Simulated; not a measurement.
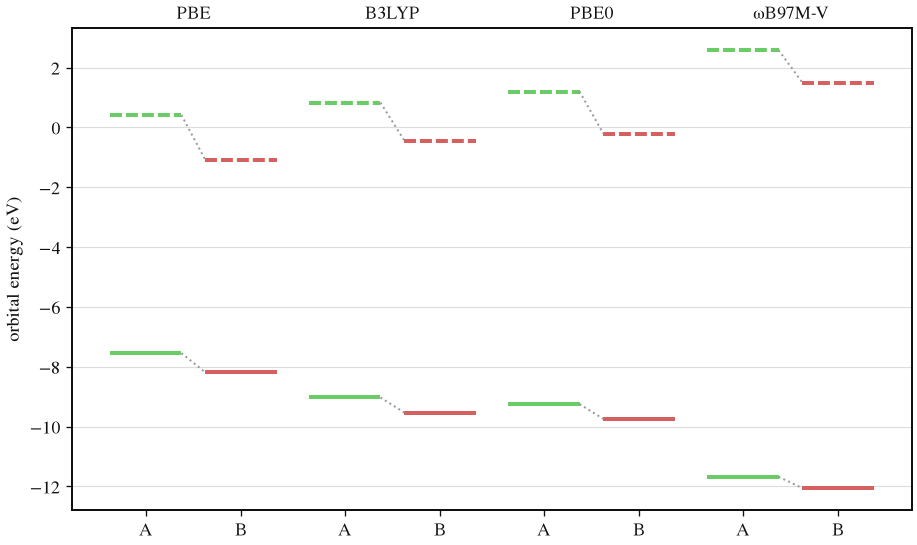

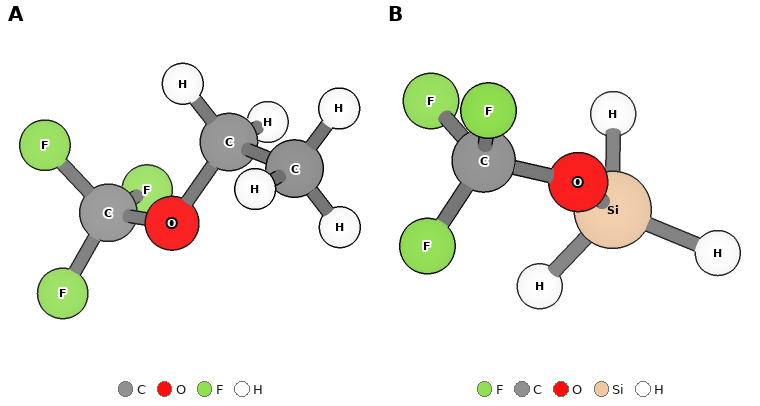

One change: A, C₃H₅F₃O (SMILES CCOC(F)(F)F), becomes B, CH₃F₃OSi (SMILES FC(F)(F)O[SiH3]). C₂H₅ on O is replaced by SiH₃. HOMO (solid) and LUMO (dashed) computed in def2-TZVPP at PBE0-D4/def2-TZVP geometries, both minima by their frequencies, gas phase. Empty levels above zero depend strongly on the basis.

What does the change do to HOMO and LUMO?

Answer. PBE: the HOMO falls by 0.64 eV, the LUMO falls by 1.50 eV, and the separation goes from 7.96 to 7.10 eV. B3LYP: the HOMO falls by 0.51 eV, the LUMO falls by 1.27 eV, and the separation goes from 9.86 to 9.10 eV. PBE0: the HOMO falls by 0.50 eV, the LUMO falls by 1.41 eV, and the separation goes from 10.45 to 9.53 eV. ωB97M-V: the HOMO falls by 0.38 eV, the LUMO falls by 1.09 eV, and the separation goes from 14.26 to 13.55 eV.

Do the functionals agree on the effect?

Answer. They agree on the direction for both levels; the HOMO shift lies between −0.64 and −0.38 eV and the LUMO shift between −1.50 and −1.09 eV, while the separations themselves differ by up to 6.5 eV between functionals.

Note: one conformer of each flexible molecule.
